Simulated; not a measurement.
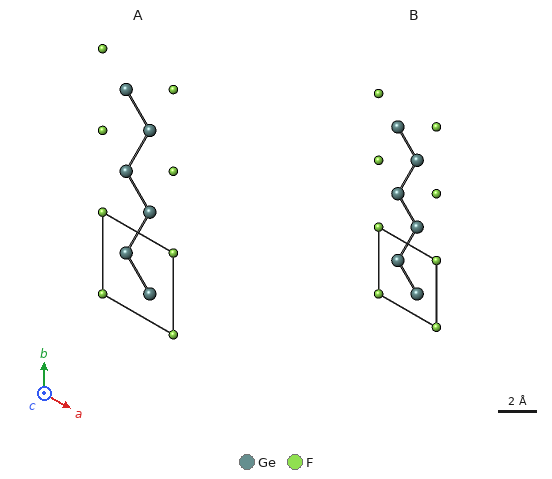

Two geometries of solid Ge2F (a generated structure, set up in P6/mmm) (coarse preliminary run), drawn at one scale. One is the start of a relaxation, the other its converged end. A ball-and-stick model of the cell of the calculation, repeated 1 × 3 × 1 with one cell outlined, seen along the c axis.

Level of theory: DFT PBE, scalar-relativistic, plane waves, PAW. Set-up: plane-wave cutoff 420 eV; k-point mesh 6 × 6 × 4; occupations gaussian; smearing width 0.1 eV; no spin polarisation; cell and atoms relaxed; force threshold 0.04 eV/Å; at most 70 steps.

Which geometry has the lower energy?

Structure A is the relaxed one. No atom moves by more than 0.005 Å relative to the cell. Cell: a = b 3.537 → 4.328 Å (+22.4 %), c 3.920 → 3.041 Å (−22.4 %). Volume +16.1 %. Near-neighbour distances that change, for instance: Ge–Ge 2.042 → 2.499 Å. The space group stays P6/mmm (No. 191). The energy falls by 1095 meV per atom in 9 accepted moves (12 points after the start). All forces vanish by symmetry, so only the cell relaxes. The pressure goes from 57.27 to −0.02 GPa. At 3 points the geometry stayed and the basis and grid were re-selected for the new cell (energy shift of 73.8 meV per atom at most each time).

Limits of the set-up: the k-point mesh may be coarse for a cell with partly filled bands.

The PBE cell relaxation behind this (3 atoms in its input) took 12 s (wall time) on one thread of Intel Xeon 6975P-C (Granite Rapids), with a peak memory of 0.38 GiB. Command: `dft run input.yaml --threads 1 --pin off --max-ram 2560MiB --backend cpu --events-out ev --progress --plain --runs-dir out`. The host was shared, so the time is rough. The program was a development build.
